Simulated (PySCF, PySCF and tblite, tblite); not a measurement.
**C6H9F3S: conformers and averaged spectra**

Aim: find the conformers of C6H9F3S (`FC(F)(F)[C@H]1CCCCS1`), weigh them, and average their properties.

Computed with tblite 0.8.0 (tight binding) and PySCF 2.14.0 (DFT, with response routines of our own); each step states its level. Atoms count from 0 throughout.

## Step 1: The molecule as given

19 atoms, charge 0, multiplicity 1; geometry from: MMFF94s geometry.

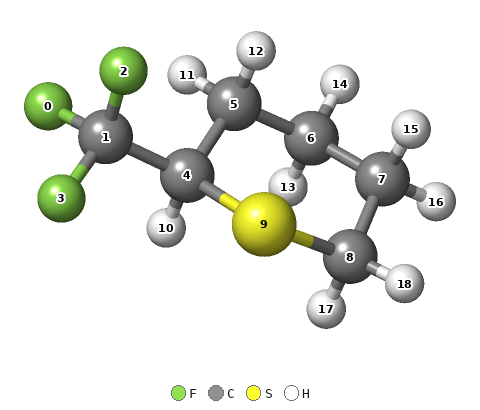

The starting geometry (fluorine green, carbon grey, sulfur yellow, hydrogen white), atoms numbered.

## Step 2: GFN2-xTB relaxation, conformer 1

The job: settings as JSON, then the geometry in Å.

```
{"job": {"xc": "GFN2-xTB", "basis": "xTB", "kind": "relax"}, "charge": 0, "multiplicity": 1}
F      3.088200     1.173400    -0.218800
C      2.508400    -0.004500    -0.566200
F      2.477700    -0.062200    -1.902400
F      3.353100    -0.970400    -0.137400
C      1.123800    -0.136500     0.087000
C      0.205800     1.001100    -0.397500
C     -1.150200     1.018700     0.293800
C     -1.946000    -0.256600     0.070000
C     -1.238100    -1.511200     0.575200
S      0.338600    -1.768600    -0.263200
H      1.247900    -0.071600     1.165000
H      0.695500     1.961000    -0.194600
H      0.063600     0.950400    -1.472300
H     -1.008200     1.171300     1.371900
H     -1.732500     1.879300    -0.070100
H     -2.185200    -0.365100    -0.989900
H     -2.914600    -0.166200     0.585000
H     -1.067100    -1.448400     1.652800
H     -1.870600    -2.384700     0.404200
```

Launch:

```bash
> OMP_NUM_THREADS=1 python ens_run.py task.json out
```

One launch serves the whole session.

The program printed:

```text
step      E/eV     max force
  0    -949.75487    0.749
  1    -949.79294    0.392
  2    -949.81074    0.252
  3    -949.81786    0.209
  4    -949.82438    0.185
  5    -949.82983    0.191
  6    -949.83483    0.155
  7    -949.83838    0.175
  8    -949.84075    0.155
  9    -949.84220    0.093
 10    -949.84354    0.097
 11    -949.84503    0.113
 12    -949.84649    0.117
 13    -949.84762    0.090
 14    -949.84836    0.061
 15    -949.84886    0.074
 16    -949.84922    0.049
 17    -949.84947    0.035
 18    -949.84947    0.035
 19    -949.84957    0.027
 20    -949.84977    0.023
 21    -949.84984    0.026
 22    -949.85001    0.024
 23    -949.85010    0.022
 24    -949.85021    0.025
 25    -949.85030    0.025
 26    -949.85040    0.023
 27    -949.85049    0.021
 28    -949.85056    0.020
 29    -949.85063    0.020
 30    -949.85069    0.013
 31    -949.85072    0.011
 32    -949.85074    0.009
 33    -949.85075    0.007
 34    -949.85077    0.011
 35    -949.85079    0.012
 36    -949.85081    0.009
 37    -949.85082    0.006
 38    -949.85083    0.005
 39    -949.85083    0.005
 40    -949.85083    0.004
```

Gain 0.096 eV; displacement 0.06 Å root mean square.

**GFN2-xTB relaxation, conformer 2**

The job: settings as JSON, then the geometry in Å.

```
{"job": {"xc": "GFN2-xTB", "basis": "xTB", "kind": "relax"}, "charge": 0, "multiplicity": 1}
F      1.366600     0.737000     1.494000
C      2.042000     0.406600     0.374200
F      2.872800     1.432600     0.082800
F      2.843200    -0.636900     0.702700
C      1.137200     0.032000    -0.787600
C      0.276700    -1.211600    -0.528000
C     -0.833700    -1.022000     0.497200
C     -1.813600     0.080400     0.125000
C     -1.161900     1.435500    -0.058300
S      0.070100     1.418500    -1.381700
H      1.796800    -0.202100    -1.639300
H     -0.166800    -1.554900    -1.468600
H      0.925400    -2.029200    -0.181700
H     -1.379100    -1.970500     0.595300
H     -0.413200    -0.809000     1.491300
H     -2.584200     0.152200     0.918500
H     -2.351000    -0.205000    -0.793000
H     -1.931700     2.170800    -0.327300
H     -0.705500     1.784700     0.877000
```

The program printed:

```text
step      E/eV     max force
  0    -949.77617    0.793
  1    -949.81365    0.340
  2    -949.82782    0.288
  3    -949.83540    0.168
  4    -949.83935    0.180
  5    -949.84274    0.161
  6    -949.84520    0.120
  7    -949.84681    0.101
  8    -949.84786    0.072
  9    -949.84864    0.069
 10    -949.84932    0.059
 11    -949.84993    0.077
 12    -949.85049    0.064
 13    -949.85110    0.064
 14    -949.85184    0.080
 15    -949.85273    0.093
 16    -949.85362    0.079
 17    -949.85436    0.070
 18    -949.85495    0.067
 19    -949.85545    0.053
 20    -949.85587    0.059
 21    -949.85621    0.047
 22    -949.85648    0.038
 23    -949.85648    0.038
 24    -949.85661    0.033
 25    -949.85682    0.023
 26    -949.85687    0.021
 27    -949.85704    0.027
 28    -949.85716    0.028
 29    -949.85731    0.026
 30    -949.85744    0.027
 31    -949.85757    0.024
 32    -949.85769    0.028
 33    -949.85781    0.030
 34    -949.85792    0.025
 35    -949.85803    0.022
 36    -949.85813    0.023
 37    -949.85821    0.019
 38    -949.85828    0.020
 39    -949.85833    0.021
 40    -949.85839    0.016
 41    -949.85843    0.017
 42    -949.85847    0.015
 43    -949.85850    0.016
 44    -949.85855    0.018
 45    -949.85860    0.021
 46    -949.85865    0.020
 47    -949.85868    0.014
 48    -949.85870    0.010
 49    -949.85872    0.012
 50    -949.85875    0.012
 51    -949.85877    0.009
 52    -949.85878    0.007
 53    -949.85879    0.006
 54    -949.85880    0.007
 55    -949.85880    0.007
 56    -949.85881    0.005
 57    -949.85881    0.004
 58    -949.85882    0.004
 59    -949.85882    0.005
 60    -949.85882    0.006
 61    -949.85883    0.007
 62    -949.85883    0.005
 63    -949.85884    0.004
```

Relaxing gained 0.083 eV and moved the atoms by 0.07 Å on average (rms).

## Step 3: GFN2-xTB relaxation, conformer 3

The job: settings as JSON, then the geometry in Å.

```
{"job": {"xc": "GFN2-xTB", "basis": "xTB", "kind": "relax"}, "charge": 0, "multiplicity": 1}
F      3.140400    -1.177800     0.790200
C      2.357400    -0.545100    -0.136400
F      3.152000     0.376200    -0.726900
F      2.017800    -1.448900    -1.078100
C      1.132300     0.109900     0.511700
C      0.341200     0.899300    -0.562100
C     -1.080000     1.238000    -0.143800
C     -1.968400    -0.000300    -0.049800
C     -1.241300    -1.317500     0.237400
S      0.077900    -1.088000     1.450900
H      1.486900     0.820600     1.257500
H      0.881500     1.829200    -0.769100
H      0.314300     0.349900    -1.498300
H     -1.061200     1.748200     0.826700
H     -1.524200     1.951000    -0.850800
H     -2.524000    -0.121200    -0.986100
H     -2.740800     0.174200     0.714100
H     -1.955700    -2.062200     0.618300
H     -0.816000    -1.726200    -0.675400
```

The program printed:

```text
step      E/eV     max force
  0    -949.61390    1.014
  1    -949.66090    0.409
  2    -949.68308    0.397
  3    -949.69244    0.226
  4    -949.69903    0.178
  5    -949.70248    0.149
  6    -949.70620    0.127
  7    -949.70876    0.141
  8    -949.71081    0.106
  9    -949.71221    0.104
 10    -949.71345    0.076
 11    -949.71457    0.072
 12    -949.71569    0.076
 13    -949.71700    0.099
 14    -949.71868    0.113
 15    -949.72060    0.126
 16    -949.72229    0.090
 17    -949.72341    0.079
 18    -949.72410    0.058
 19    -949.72469    0.073
 20    -949.72533    0.067
 21    -949.72596    0.056
 22    -949.72647    0.050
 23    -949.72684    0.042
 24    -949.72713    0.040
 25    -949.72741    0.038
 26    -949.72741    0.038
 27    -949.72755    0.031
 28    -949.72780    0.019
 29    -949.72788    0.021
 30    -949.72810    0.026
 31    -949.72819    0.023
 32    -949.72829    0.022
 33    -949.72838    0.024
 34    -949.72852    0.032
 35    -949.72868    0.035
 36    -949.72885    0.035
 37    -949.72904    0.041
 38    -949.72922    0.039
 39    -949.72939    0.031
 40    -949.72954    0.031
 41    -949.72971    0.031
 42    -949.72993    0.038
 43    -949.73019    0.038
 44    -949.73044    0.038
 45    -949.73067    0.039
 46    -949.73094    0.047
 47    -949.73126    0.054
 48    -949.73162    0.049
 49    -949.73193    0.039
 50    -949.73220    0.041
 51    -949.73248    0.038
 52    -949.73271    0.029
 53    -949.73286    0.022
 54    -949.73294    0.022
 55    -949.73302    0.020
 56    -949.73311    0.026
 57    -949.73320    0.028
 58    -949.73327    0.023
 59    -949.73332    0.019
 60    -949.73339    0.020
 61    -949.73345    0.018
 62    -949.73351    0.022
 63    -949.73356    0.020
 64    -949.73359    0.011
 65    -949.73361    0.008
 66    -949.73361    0.006
 67    -949.73362    0.005
 68    -949.73362    0.006
 69    -949.73363    0.009
 70    -949.73365    0.009
 71    -949.73366    0.009
 72    -949.73366    0.009
 73    -949.73367    0.008
 74    -949.73368    0.007
 75    -949.73369    0.008
 76    -949.73370    0.007
 77    -949.73370    0.005
 78    -949.73371    0.007
 79    -949.73372    0.006
 80    -949.73372    0.006
 81    -949.73372    0.005
 82    -949.73373    0.005
 83    -949.73373    0.005
 84    -949.73374    0.004
 85    -949.73374    0.004
```

Relaxing gained 0.120 eV and moved the atoms by 0.13 Å on average (rms).

**GFN2-xTB relaxation, conformer 4**

The job: settings as JSON, then the geometry in Å.

```
{"job": {"xc": "GFN2-xTB", "basis": "xTB", "kind": "relax"}, "charge": 0, "multiplicity": 1}
F      2.305400    -1.329000    -1.922000
C      2.070700    -0.054700    -1.499700
F      3.038900     0.218800    -0.571800
F      2.262000     0.760000    -2.563000
C      0.660700     0.065000    -0.904400
C      0.471200    -0.893300     0.264000
C     -0.973800    -1.007500     0.731800
C     -1.770200     0.291300     0.668900
C     -0.926700     1.519100     0.921000
S      0.272400     1.807000    -0.407000
H     -0.050300    -0.196000    -1.707800
H      0.821200    -1.900300    -0.002800
H      1.102300    -0.575800     1.118500
H     -1.488200    -1.772500     0.136200
H     -0.977300    -1.376200     1.768900
H     -2.589900     0.239600     1.413900
H     -2.264900     0.368000    -0.311600
H     -1.574700     2.401500     0.980700
H     -0.398600     1.444300     1.878700
```

The program printed:

```text
step      E/eV     max force
  0    -949.56729    1.102
  1    -949.62928    0.448
  2    -949.64846    0.393
  3    -949.65693    0.194
  4    -949.66344    0.202
  5    -949.66896    0.216
  6    -949.67429    0.175
  7    -949.67811    0.149
  8    -949.68084    0.132
  9    -949.68269    0.113
 10    -949.68420    0.108
 11    -949.68567    0.111
 12    -949.68720    0.101
 13    -949.68878    0.096
 14    -949.69030    0.100
 15    -949.69156    0.103
 16    -949.69244    0.072
 17    -949.69302    0.051
 18    -949.69345    0.053
 19    -949.69388    0.053
 20    -949.69438    0.059
 21    -949.69494    0.069
 22    -949.69547    0.062
 23    -949.69590    0.040
 24    -949.69624    0.044
 25    -949.69654    0.045
 26    -949.69680    0.041
 27    -949.69699    0.029
 28    -949.69699    0.029
 29    -949.69705    0.022
 30    -949.69715    0.014
 31    -949.69718    0.013
 32    -949.69722    0.011
 33    -949.69723    0.011
 34    -949.69725    0.010
 35    -949.69727    0.009
 36    -949.69728    0.007
 37    -949.69729    0.008
 38    -949.69731    0.009
 39    -949.69732    0.007
 40    -949.69733    0.009
 41    -949.69735    0.008
 42    -949.69736    0.007
 43    -949.69736    0.007
 44    -949.69737    0.007
 45    -949.69738    0.007
 46    -949.69739    0.008
 47    -949.69741    0.009
 48    -949.69742    0.010
 49    -949.69744    0.010
 50    -949.69746    0.009
 51    -949.69748    0.009
 52    -949.69749    0.008
 53    -949.69751    0.009
 54    -949.69752    0.008
 55    -949.69753    0.008
 56    -949.69754    0.008
 57    -949.69756    0.006
 58    -949.69756    0.005
 59    -949.69757    0.006
 60    -949.69757    0.006
 61    -949.69758    0.007
 62    -949.69759    0.006
 63    -949.69760    0.007
 64    -949.69760    0.007
 65    -949.69761    0.007
 66    -949.69762    0.008
 67    -949.69763    0.007
 68    -949.69764    0.005
 69    -949.69764    0.005
 70    -949.69764    0.005
 71    -949.69765    0.005
 72    -949.69765    0.005
 73    -949.69766    0.005
 74    -949.69766    0.004
 75    -949.69767    0.003
```

The energy fell by 0.130 eV, and the atoms moved 0.08 Å (root mean square).

## Step 4: DFT optimisation, start 1: PBE0-D3(BJ)/def2-SVP

The job: settings as JSON, then the geometry in Å.

```
{"job": {"kind": "geom", "xc": "PBE0", "basis": "def2-SVP", "d3": "d3bj", "grid": 1, "maxiter": 40}, "charge": 0, "multiplicity": 1}
F      3.069128     1.127597    -0.216048
C      2.459386    -0.031136    -0.537190
F      2.430622    -0.078367    -1.872949
F      3.278846    -1.005482    -0.126834
C      1.081646    -0.111600     0.094610
C      0.192539     1.025211    -0.399147
C     -1.156020     1.030256     0.317197
C     -1.943844    -0.251593     0.055905
C     -1.211948    -1.477528     0.574053
S      0.355723    -1.743061    -0.316312
H      1.221754    -0.066967     1.180033
H      0.705122     1.974968    -0.225806
H      0.041198     0.909821    -1.474995
H     -0.995679     1.146893     1.391981
H     -1.734895     1.887368    -0.029046
H     -2.115428    -0.363950    -1.016280
H     -2.915734    -0.188437     0.550548
H     -0.984006    -1.389322     1.637243
H     -1.788216    -2.385420     0.405574
```

The program printed:

```text
step      E/eV     max force
  0    -25322.95973   0.8877
  1    -25323.00787   0.4027
  2    -25323.01191   0.0428
  3    -25323.01196   0.0083
```

Wall time 66 s (1 thread of Arm Neoverse V2, shared host); peak memory 0.82 GiB.

Gain 0.052 eV; displacement 0.04 Å root mean square.

## Step 5: DFT optimisation, start 2: PBE0-D3(BJ)/def2-SVP

The job: settings as JSON, then the geometry in Å.

```
{"job": {"kind": "geom", "xc": "PBE0", "basis": "def2-SVP", "d3": "d3bj", "grid": 1, "maxiter": 40}, "charge": 0, "multiplicity": 1}
F      1.441827     0.789967     1.481068
C      2.045777     0.393738     0.353024
F      2.884935     1.378162     0.009007
F      2.819148    -0.654976     0.699404
C      1.107258     0.022597    -0.788187
C      0.265437    -1.221025    -0.506179
C     -0.837863    -1.013592     0.531331
C     -1.837015     0.053780     0.090588
C     -1.185911     1.421588    -0.009188
S      0.095938     1.453585    -1.305313
H      1.764971    -0.164722    -1.643396
H     -0.189926    -1.524698    -1.451411
H      0.932216    -2.022599    -0.178827
H     -1.360494    -1.962342     0.664830
H     -0.407888    -0.735661     1.494775
H     -2.652946     0.109205     0.814464
H     -2.259680    -0.216943    -0.879713
H     -1.902159     2.181528    -0.318914
H     -0.733430     1.721656     0.935175
```

The program printed:

```text
step      E/eV     max force
  0    -25323.04399   0.8697
  1    -25323.08633   0.3966
  2    -25323.09066   0.0741
  3    -25323.09160   0.0712
  4    -25323.09169   0.0313
  5    -25323.09182   0.0154
```

Run time: 1.7 min. Hardware: 1 thread of Arm Neoverse V2, shared host; peak memory 0.84 GiB.

The energy fell by 0.048 eV, and the atoms moved 0.04 Å (root mean square).

## Step 6: DFT optimisation, start 3: PBE0-D3(BJ)/def2-SVP

The job: settings as JSON, then the geometry in Å.

```
{"job": {"kind": "geom", "xc": "PBE0", "basis": "def2-SVP", "d3": "d3bj", "grid": 1, "maxiter": 40}, "charge": 0, "multiplicity": 1}
F      3.057011    -1.185897     0.770562
C      2.274500    -0.580400    -0.127326
F      3.076063     0.240773    -0.835283
F      1.864460    -1.525593    -0.986234
C      1.123183     0.187137     0.504902
C      0.329054     0.943963    -0.563236
C     -1.090089     1.238391    -0.081975
C     -1.968643    -0.017944    -0.122989
C     -1.187368    -1.282827     0.224167
S      0.079809    -0.955909     1.488097
H      1.562315     0.873276     1.234043
H      0.854950     1.873872    -0.787373
H      0.288643     0.356201    -1.483140
H     -1.039642     1.619874     0.939494
H     -1.536321     2.012544    -0.705953
H     -2.389494    -0.144174    -1.122869
H     -2.796191     0.106971     0.576004
H     -1.833412    -2.047380     0.651050
H     -0.678629    -1.703627    -0.641962
```

The program printed:

```text
step      E/eV     max force
  0    -25322.85728   0.7897
  1    -25322.89618   0.3574
  2    -25322.89958   0.0489
  3    -25322.89967   0.0282
  4    -25322.89973   0.0123
```

Wall time 84 s (1 thread of Arm Neoverse V2, shared host); peak memory 0.83 GiB.

Gain 0.042 eV; displacement 0.05 Å root mean square.

## Step 7: DFT optimisation, start 4: PBE0-D3(BJ)/def2-SVP

The job: settings as JSON, then the geometry in Å.

```
{"job": {"kind": "geom", "xc": "PBE0", "basis": "def2-SVP", "d3": "d3bj", "grid": 1, "maxiter": 40}, "charge": 0, "multiplicity": 1}
F      2.313853    -1.276665    -1.902114
C      2.019970    -0.035799    -1.463659
F      2.951002     0.266290    -0.552113
F      2.211005     0.779528    -2.506078
C      0.605725     0.025191    -0.912518
C      0.464625    -0.887524     0.298075
C     -0.996094    -1.034037     0.734471
C     -1.772337     0.286670     0.652316
C     -0.880346     1.482619     0.929933
S      0.252951     1.777529    -0.475239
H     -0.066087    -0.274859    -1.722951
H      0.871241    -1.871430     0.051925
H      1.068725    -0.477419     1.110390
H     -1.492044    -1.776895     0.107919
H     -1.007329    -1.406893     1.759580
H     -2.591431     0.272916     1.373664
H     -2.211976     0.407261    -0.339834
H     -1.458002     2.401830     1.010246
H     -0.293255     1.350939     1.838525
```

The program printed:

```text
step      E/eV     max force
  0    -25322.77984   0.8126
  1    -25322.82597   0.2472
  2    -25322.82808   0.0929
  3    -25322.83006   0.0570
  4    -25322.83031   0.0355
  5    -25322.83105   0.0397
  6    -25322.83177   0.0217
```

Run time: 2 min. Hardware: 1 thread of Arm Neoverse V2, shared host; peak memory 0.85 GiB.

Gain 0.052 eV; displacement 0.11 Å root mean square.

## Step 8: Shieldings, conformer 1: PBE0/pcSseg-1

The job: settings as JSON, then the geometry in Å.

```
{"job": {"xc": "PBE0", "basis": "pcSseg-1", "kind": "nmr", "pop": true}, "charge": 0, "multiplicity": 1}
F      3.061658     1.131785    -0.229517
C      2.477524    -0.030884    -0.547632
F      2.429973    -0.101538    -1.879183
F      3.275966    -1.007445    -0.117874
C      1.097149    -0.112421     0.078214
C      0.201925     1.029492    -0.387484
C     -1.160152     1.028898     0.297158
C     -1.950806    -0.254099     0.071154
C     -1.209012    -1.485876     0.562069
S      0.372609    -1.748467    -0.288647
H      1.262231    -0.045730     1.167638
H      0.717815     1.982351    -0.186818
H      0.079043     0.947761    -1.479724
H     -1.019742     1.182670     1.382605
H     -1.742429     1.891994    -0.061245
H     -2.170462    -0.373467    -1.003089
H     -2.920866    -0.188711     0.592497
H     -1.028599    -1.432078     1.649676
H     -1.783630    -2.404984     0.372739
```

The program printed:

```text
coarse grid: 16984 points
cycle   1  E = -930.8131982940  dE =  1.464e+00  |g| = 8.884e-01  |ddm| = 3.940e+00
cycle   2  E = -930.6873802504  dE =  1.258e-01  |g| = 1.298e+00  |ddm| = 1.172e+00
cycle   3  E = -930.9527562337  dE = -2.654e-01  |g| = 6.752e-02  |ddm| = 7.027e-01
cycle   4  E = -930.9534473213  dE = -6.911e-04  |g| = 4.127e-02  |ddm| = 1.090e-01
cycle   5  E = -930.9538376144  dE = -3.903e-04  |g| = 9.545e-03  |ddm| = 4.629e-02
cycle   6  E = -930.9538597875  dE = -2.217e-05  |g| = 1.855e-03  |ddm| = 1.381e-02
cycle   7  E = -930.9538604746  dE = -6.871e-07  |g| = 5.134e-04  |ddm| = 2.801e-03
final grid: 162160 points
cycle   8  E = -931.0357835615  dE = -6.350e-05  |g| = 9.395e-03  |ddm| = 3.579e-02
cycle   9  E = -931.0357659888  dE =  1.757e-05  |g| = 1.300e-02  |ddm| = 1.904e-02
cycle  10  E = -931.0358044049  dE = -3.842e-05  |g| = 7.903e-04  |ddm| = 1.188e-02
cycle  11  E = -931.0358045295  dE = -1.247e-07  |g| = 2.537e-04  |ddm| = 1.094e-03
cycle  12  E = -931.0358045412  dE = -1.162e-08  |g| = 9.509e-05  |ddm| = 2.621e-04
cycle  13  E = -931.0358045431  dE = -1.906e-09  |g| = 2.114e-05  |ddm| = 1.067e-04
cycle  14  E = -931.0358045432  dE = -9.368e-11  |g| = 5.005e-06  |ddm| = 2.503e-05
converged SCF energy = -931.0358045432

GIAO shielding tensors (ppm)
atom      isotropic    diamagn.    paramagn.     s11        s22        s33       span
  0 F      263.730     472.635    -208.904    174.648    268.026    348.517    173.868
  1 C       53.564     245.827    -192.263     49.110     53.304     58.280      9.170
  2 F      270.683     473.772    -203.088    187.504    280.887    343.659    156.155
  3 F      259.089     470.860    -211.770    175.049    262.829    339.390    164.341
  4 C      134.259     251.775    -117.516    123.677    132.301    146.797     23.120
  5 C      155.995     248.075     -92.080    146.674    158.563    162.748     16.074
  6 C      156.808     245.830     -89.022    152.945    158.300    159.177      6.232
  7 C      155.980     246.456     -90.475    144.350    157.318    166.273     21.924
  8 C      150.426     249.200     -98.774    141.080    150.849    159.350     18.270
  9 S      490.337    1055.636    -565.298    362.254    477.450    631.308    269.055
 10 H       28.454      31.720      -3.265     25.962     27.039     32.362      6.401
 11 H       29.326      30.673      -1.347     23.244     29.497     35.237     11.993
 12 H       29.812      30.717      -0.905     25.784     29.607     34.045      8.261
 13 H       30.164      30.589      -0.425     26.077     28.381     36.034      9.957
 14 H       29.470      29.234       0.236     24.096     27.477     36.838     12.742
 15 H       29.883      29.355       0.528     26.614     27.396     35.640      9.026
 16 H       29.584      28.328       1.257     24.559     27.117     37.076     12.517
 17 H       28.726      29.920      -1.195     23.361     27.399     35.416     12.055
 18 H       28.824      28.882      -0.058     23.172     26.593     36.706     13.534
```

Run time: 36 s. Hardware: 1 thread of Arm Neoverse V2, shared host; peak memory 1.1 GiB.

In short: HOMO -6.71 eV, LUMO 0.75 eV; dipole 3.64 D.

[end of part 1 of 3]
